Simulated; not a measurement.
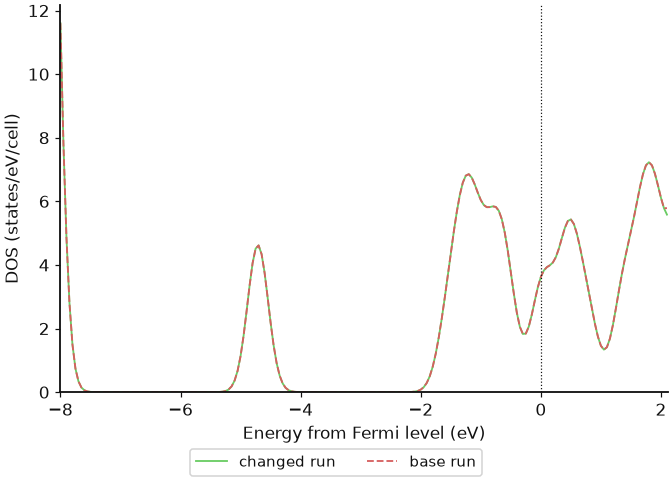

Densities of states of two runs on K$_{4}$HgPb$_{2}$, space group I-4, 7 atoms in the cell, each from its own Fermi level, built from the levels of each run's k mesh with Gaussians 0.4 eV wide, which blur the band edges.

Base run: DFT with r2SCAN, PAW plane waves, no spin polarisation, 3×3×3 k mesh, 500 eV cutoff, Fermi-Dirac smearing of 0.012 eV.

The second run changes scf.lower_state_search from the default to light.

What does the change do to the electronic structure?

Answer. Almost nothing at this scale: the two curves lie nearly on top of each other. Both runs have no gap on their mesh. The free energy is unchanged within 0.1 meV an atom.

On the base run: The structure was built from a prototype or by substitution, so it need not be a known phase. The atoms aren't at rest in this cell (largest force 2.4 eV/Å), so the relaxed material can differ. Spin-orbit coupling is left out, which matters for Pb and Hg.

Of two timed runs behind this (inputs of 7 atoms), the shorter took 16 s of wall time and the longer 20 s, on one thread of Intel Xeon 6975P-C (Granite Rapids). The hosts were shared, and the program was a development build.
